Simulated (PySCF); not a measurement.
Single-point calculation, with input and output: C2H3AlS

System: C2H3AlS.
Method: RKS PBE-D4/def2-TZVPP, density fitting (PySCF 2.14.0).

The geometry comes from this level: PBE0-D4/def2-TZVP.

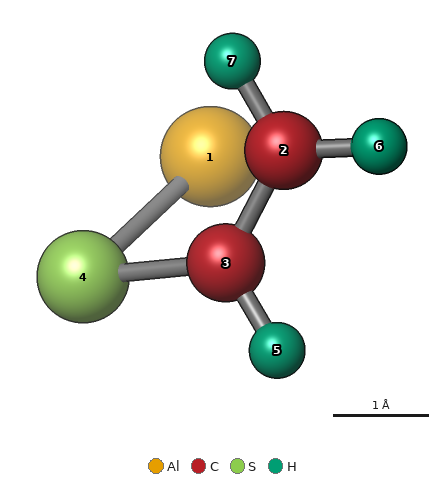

**Figure 1.** The input geometry (ball-and-stick view, seen at a tilt; atoms are numbered from 1 in the order of the input). Sticks mark near contacts.

**The input**
```python
import json, numpy as np
from pyscf import gto, scf, dft, mp, cc
EV, BOHR = 27.211386245988, 0.529177210903
mol = gto.M(atom="""
Al -1.649338 -0.177379 0.934628
C 0.872831 0.014130 0.357178
C 0.219551 -0.481902 -0.717173
S -0.967389 -1.743918 -0.612333
H 0.299176 0.036753 -1.669342
H 1.495205 0.898241 0.275748
H 0.915522 -0.532050 1.295246
""", basis="def2-tzvpp", charge=0, spin=0, max_memory=4335, verbose=0)
def mean_field(mol, dm=None):
    mf = dft.RKS(mol, xc="pbe").density_fit()
    mf.conv_tol = 1e-9; mf.grids.level = 4
    mf.kernel(dm0=dm)
    if not mf.converged: mf = mf.newton().run(mf.mo_coeff, mf.mo_occ)
    assert mf.converged
    return mf
def d4(mol):
    from pyscf.dispersion.dftd4 import DFTD4Dispersion
    real = gto.M(atom=[(mol.atom_pure_symbol(i), mol.atom_coord(i)) for i in range(7)], unit='B', charge=mol.charge, spin=None, basis='def2-svp', verbose=0)
    r = DFTD4Dispersion(real, xc="pbe", atm=True).get_dispersion(grad=True); return r["energy"], r["gradient"]
def energy_and_gradient(mol, dm=None):
    mf = mean_field(mol, dm); e, g = d4(mol)
    return mf, (mf.e_tot + e) * EV, (mf.nuc_grad_method().kernel()[:7] + g) * EV / BOHR
out = {}
mf = mean_field(mol); e = d4(mol)[0]
out.update(energy=(mf.e_tot + e) * EV, converged=True, dispersion=e * EV)
out['s2'] = mf.spin_square()[0]; out['nelec'] = mol.nelec
print(f"Total energy {out['energy']:.6f} eV, <S^2> {out['s2']:.4f}")
json.dump(out, open("out.json", "w"), default=float)
```

Machine: 2 threads of Intel Xeon, 31 GiB of memory available, shared host.

Launch command:
```bash
OMP_NUM_THREADS=2 python run.py
```

**Output**
```
Total energy -19545.470887 eV, <S^2> 0.0000
```

**Key numbers**

| quantity | value |
| --- | --- |
| outcome | converged |
| total energy | −19545.4709 eV |
| dispersion energy | −0.1978 eV |
| wall time | 9.3 s (CPU time 17 s) |
| peak memory | 0.64 GiB |
